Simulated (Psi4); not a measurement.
# BF (SMILES [B]F) at CC3/def2-TZVPPD

Aim: the energy change on altering one bond length of BF at CC3/def2-TZVPPD, from 2 runs. 

The calculation is run with Psi4 1.11.

## 1. The structure to begin with

The species is BF (2 atoms), meant as a singlet with charge 0. As SMILES, `[B]F`. Geometry: relaxed at PBE0-D4/def2-TZVP.

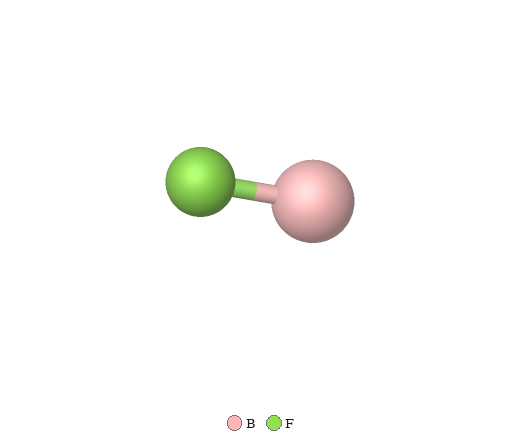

Viewed from a chosen angle; boron pink, fluorine green.

## 2. The energy at CC3/def2-TZVPPD

run.py

```python
import numpy as np
from ase.calculators.psi4 import Psi4
from ase import Atoms

atoms = Atoms(['B', 'F'], positions=[
    [0.000000, 0.000000, -0.009350],
    [0.000000, 0.000000, 1.253740],
])
calc = Psi4(atoms=atoms, method='cc3', basis='def2-TZVPPD', memory='2200MB', num_threads=1, charge=0, multiplicity=1, label='psi4-calc')
calc.psi4.set_options({'puream': True, 'e_convergence': 1e-09, 'd_convergence': 1e-08, 'scf_type': 'pk', 'num_frozen_docc': 2})
atoms.calc = calc

print(f'energy: {atoms.get_potential_energy():.6f} eV')
```

Run with:

```sh
$ python run.py
```

psi4-calc.dat:

```text
[...]
  Running in c1 symmetry.
[...]
  Nuclear repulsion =   18.852951476260600
[...]
  Multiplicity = 1
[...]
  Nalpha       = 7
  Nbeta        = 7
[...]
    Number of basis functions: 77
[...]
   @RHF iter   1:  -124.14325971157298   -7.41449e-01   3.24399e-03 DIIS/ADIIS
[...]
   @RHF iter   9:  -124.16242512046827   -1.11982e-11   3.87468e-09 DIIS
[...]
    Orbital Energies [Eh]
    ---------------------
    Doubly Occupied:
       1A    -26.377976     2A     -7.710295     3A     -1.699628
       4A     -0.855053     5A     -0.745955     6A     -0.745955
       7A     -0.405065
[...]
  @RHF Final Energy:  -124.16242512046827
   => Energetics <=
    Nuclear Repulsion Energy =             18.8529514762605999
    One-Electron Energy =                -208.9509013612265562
    Two-Electron Energy =                  65.9355247644976714
    Total Energy =                       -124.1624251204682707
[...]
 Multipole Moments:
 ------------------------------------------------------------------------------------
     Multipole            Electronic (a.u.)      Nuclear  (a.u.)        Total (a.u.)
 ------------------------------------------------------------------------------------
 L = 1.  Multiply by 2.5417464519 to convert [e a0] to [Debye]
 Dipole X            :          0.0000000            0.0000000            0.0000000
 Dipole Y            :          0.0000000            0.0000000            0.0000000
 Dipole Z            :          0.0181231            0.3254674            0.3435906
 Magnitude           :                                                    0.3435906
[...]
      * MP2 total energy                      = -124.483817040020512
[...]
```

The script printed:

```text
energy: -3388.054187 eV
```

It took 40 s on 1 thread of Intel Xeon 6975P-C (Granite Rapids), shared host; peak memory 0.59 GiB.

## 3. The distorted shape at the same level

bf.xyz

```xyz
2
BF
B      0.000000     0.000000    -0.198860
F      0.000000     0.000000     1.253740
```

bf.py

```python
import psi4

psi4.set_memory(2200000000)
psi4.set_num_threads(1)
psi4.set_output_file('psi4.out', False)

with open('bf.xyz') as f:
    atoms = ''.join(f.readlines()[2:])
molecule = psi4.geometry('0 1\n' + atoms + 'symmetry c1')

psi4.set_options({
    'basis': 'def2-TZVPPD',
    'puream': True,
    'e_convergence': 1e-09,
    'd_convergence': 1e-08,
    'scf_type': 'pk',
    'num_frozen_docc': 2,
})

energy_value = psi4.energy("cc3")
print(f'cc3 energy: {energy_value:.10f} Eh')
```

Run with:

```sh
$ python bf.py
```

psi4.out:

```text
[...]
  Running in c1 symmetry.
[...]
  Nuclear repulsion =   16.393346055452298
[...]
  Multiplicity = 1
[...]
  Nalpha       = 7
  Nbeta        = 7
[...]
    Number of basis functions: 77
[...]
   @RHF iter   1:  -124.10044356090177   -8.98050e-01   3.97506e-03 ADIIS/DIIS
[...]
   @RHF iter   9:  -124.13458194671091   -3.37650e-11   7.90060e-09 DIIS
[...]
    Orbital Energies [Eh]
    ---------------------
    Doubly Occupied:
       1A    -26.330826     2A     -7.754451     3A     -1.608575
       4A     -0.775286     5A     -0.679011     6A     -0.679011
       7A     -0.430163
[...]
  @RHF Final Energy:  -124.13458194671091
   => Energetics <=
    Nuclear Repulsion Energy =             16.3933460554522981
    One-Electron Energy =                -204.5412076270770285
    Two-Electron Energy =                  64.0132796249138210
    Total Energy =                       -124.1345819467109095
[...]
 Multipole Moments:
 ------------------------------------------------------------------------------------
     Multipole            Electronic (a.u.)      Nuclear  (a.u.)        Total (a.u.)
 ------------------------------------------------------------------------------------
 L = 1.  Multiply by 2.5417464519 to convert [e a0] to [Debye]
 Dipole X            :         -0.0000000            0.0000000           -0.0000000
 Dipole Y            :         -0.0000000            0.0000000           -0.0000000
 Dipole Z            :         -0.4919959            0.3742995           -0.1176964
 Magnitude           :                                                    0.1176964
[...]
      * MP2 total energy                      = -124.463233072074303
[...]
```

On the terminal:

```text
cc3 energy: -124.4899798260 Eh
```

It took 41 s on 1 thread of Intel Xeon 6975P-C (Granite Rapids), shared host; peak memory 0.57 GiB.

## 4. Summary of results

At CC3/def2-TZVPPD, 2 core orbitals frozen:

| quantity | value |
| --- | --- |
| first shape: ground-state or mean-field energy | -124.50870 Eh |
| first shape: HOMO energy (Hartree–Fock orbitals) | -11.02 eV |
| first shape: LUMO energy (Hartree–Fock orbitals) | 1.57 eV |
| first shape: HOMO–LUMO gap (Hartree–Fock orbitals) | 12.60 eV |
| first shape: correlation energy (2 core orbitals frozen) | -346.3 mEh |
| first shape: T1 diagnostic | 0.016 |
| distorted shape: ground-state or mean-field energy | -124.48998 Eh |
| distorted shape: HOMO energy (Hartree–Fock orbitals) | -11.71 eV |
| distorted shape: LUMO energy (Hartree–Fock orbitals) | 1.56 eV |
| distorted shape: HOMO–LUMO gap (Hartree–Fock orbitals) | 13.26 eV |
| distorted shape: correlation energy (2 core orbitals frozen) | -355.4 mEh |
| distorted shape: T1 diagnostic | 0.020 |
| energy change with the B1–F2 bond stretched from 1.263 to 1.453 Å | 0.509 eV |

In words: With the B1–F2 bond stretched from 1.263 to 1.453 Å the energy rises by 0.51 eV (11.7 kcal/mol). The first shape isn't relaxed at this level, so the change isn't measured from a minimum.
